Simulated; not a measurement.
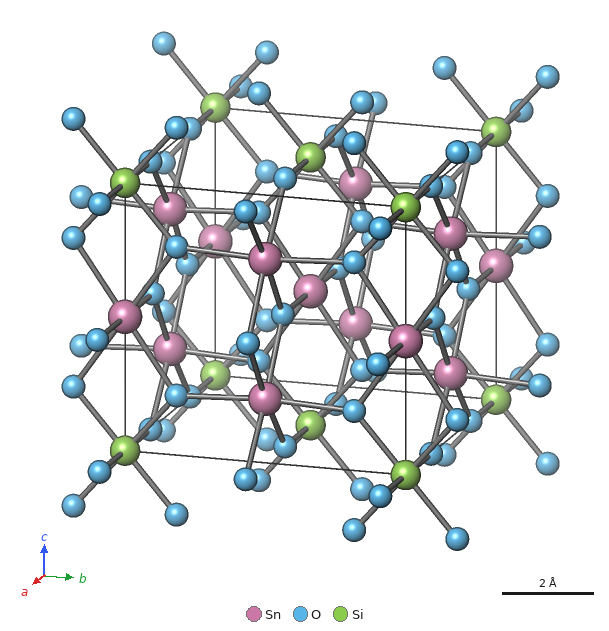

The image is a ball-and-stick drawing of a crystal, viewed slightly off an axis. Atoms at the boundary of the conventional unit cell (the box) are drawn once for each face, edge or corner they touch. Some neighbours outside the box are added.

SiSn3O8, space group Cmmm (No. 65), a = 6.514 Å, b = 6.529 Å, c = 6.155 Å, α = 90.00°, β = 90.00°, γ = 90.00°. The cell started as a structure type filled with these elements by a generator (whether the compound takes this form wasn't checked). Earlier steps of the study, as a rule a relaxation of our own, may have changed the cell and positions, so they can lie some per cent off the listed ones. It was run through an electronic-structure code as a DFT input.

This one geometry was computed with an electronic-structure code (DFT, plane waves, PAW) at five levels of theory: r2SCAN, PBE, HSE06, PBE0 and PBE with spin-orbit coupling. It was relaxed beforehand with r2SCAN.

**Which level gives the highest pressure at this volume, and what does that say about its equilibrium volume?**

Highest: PBE (8.2 GPa) and PBE with spin-orbit coupling (8.1 GPa), which points to the largest equilibrium volume. Lowest, with the smallest volume: HSE06 (-1.6 GPa) and PBE0 (-1.7 GPa). Levels within 0.5 GPa of each other can't be told apart.

**How does the band gap change with the level of theory?**

PBE: a gap of 1.43 eV, direct; PBE with spin-orbit coupling: a gap of 1.44 eV, direct; r2SCAN: a gap of 2.11 eV, direct; HSE06: a gap of 3.21 eV, direct; PBE0: a gap of 3.94 eV, direct.

**Collect the results in a table.**

| level | cutoff (eV) | k-mesh of the run's cell | gap (eV) | pressure (GPa) |
| --- | --- | --- | --- | --- |
| r2SCAN | 500 | 6×6×4 | 2.11 | 0.0 |
| PBE | 420 | 6×6×4 | 1.43 | 8.2 |
| HSE06 | 420 | 4×4×2 | 3.21 | -1.6 |
| PBE0 | 420 | 4×4×2 | 3.94 | -1.7 |
| PBE with spin-orbit coupling | 420 | 6×6×4 | 1.44 | 8.1 |

Gaps are taken on the k-mesh, the band path or extra points of each run.

Cost: 5 timed runs behind this (inputs of 12 atoms) took 4.5 to 38 s of wall time each (median 18 s), on one NVIDIA H100 GPU, with 2 threads of AMD EPYC 7R13 (Zen 3). Among them: r2SCAN single point, 4.5 s; PBE band structure, 8.1 s; PBE0 single point, 35 s; HSE06 single point, 38 s. Each time covers all that its run computed. The hosts were shared with other jobs. The program was a development build.
